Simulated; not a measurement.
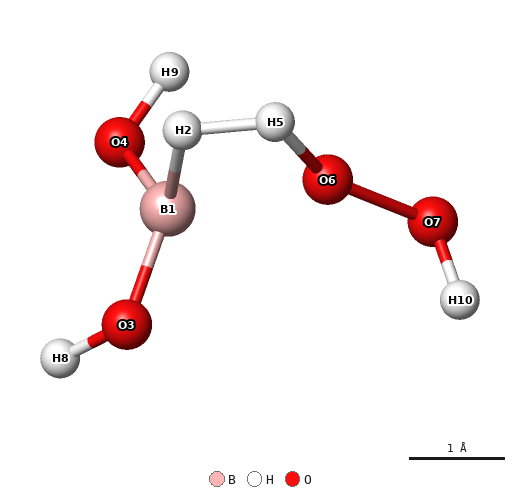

This is the input geometry for a constrained relaxation of BH5O4. A ball-and-stick model, seen face on.

The reaction that was planned forms B1–O6, H2–H5 and breaks B1–H2, H5–O6 (atoms numbered from 1 in input order).

Method: RKS PBE0-D4/def2-SVP.

The input:
```yaml
crystal:
  periodic: [false, false, false]
  atoms:
    - {symbol: B, position_ang: [-0.188500, -0.339100, 0.558600]}
    - {symbol: H, position_ang: [-0.326000, 1.077300, 1.098800]}
    - {symbol: O, position_ang: [0.874500, -0.900800, 1.151600]}
    - {symbol: O, position_ang: [-1.367700, -0.961300, 0.391800]}
    - {symbol: H, position_ang: [-0.081700, 1.609800, 0.315300]}
    - {symbol: O, position_ang: [0.200100, 0.836800, -0.672300]}
    - {symbol: O, position_ang: [0.574600, 0.511500, -2.039800]}
    - {symbol: H, position_ang: [0.741900, -1.801100, 1.450200]}
    - {symbol: H, position_ang: [-1.968100, -0.559700, -0.234900]}
    - {symbol: H, position_ang: [1.540800, 0.526500, -2.019400]}
basis:
  gaussian: {orbitals: def2-SVP}
hamiltonian: {xc: pbe0, dispersion: d4}
relax: {f_tol: 0.08, max_steps: 120, escape_saddle: false, constraints: [{distance: [0, 5]}, {distance: [1, 4]}, {distance: [0, 1]}, {distance: [4, 5]}]}
```

> Where does the constrained relaxation end?

H10 moves most after the best rigid fit: 1.05 Å. Largest moves by element: H 1.05 Å, O 0.70 Å, B 0.22 Å. Among the contacts that change: B1–H5 1.967 → 1.523 Å, O6–O7 1.455 → 1.418 Å, B1–O3 1.341 → 1.369 Å, B1–O4 1.344 → 1.357 Å. Among the angles between lasting bonds that change: B1–O3–H8 115.0° → 111.4°. The optimiser took 19 steps.

The structure at the end:

```xyz
10

B    -0.2496   -0.1884    0.4156
H    -0.2985    1.1921    1.0551
O     0.9929   -0.7230    0.6277
O    -1.3925   -0.8991    0.5918
H    -0.2213    1.2981    0.0856
O    -0.2182    0.7314   -1.0682
O     1.0894    0.7359   -1.6170
H     0.9397   -1.6598    0.8450
H    -2.1642   -0.5188    0.1625
H     1.5222    0.0316   -1.0982
```

The end point in the same view:

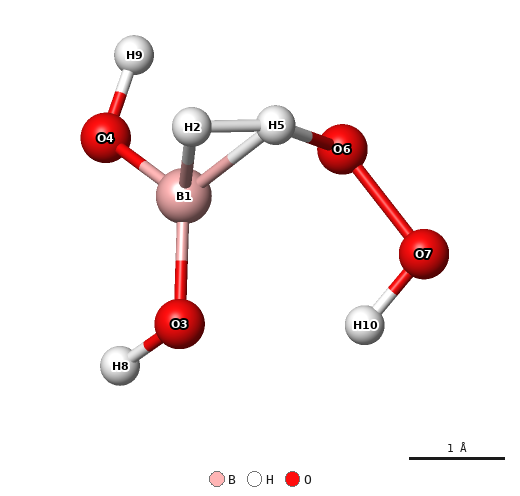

The PBE0-D4/def2-SVP run behind this (10 atoms in its input) took 23 s (wall time) on 4 threads (processor not recorded). The program was a development build.
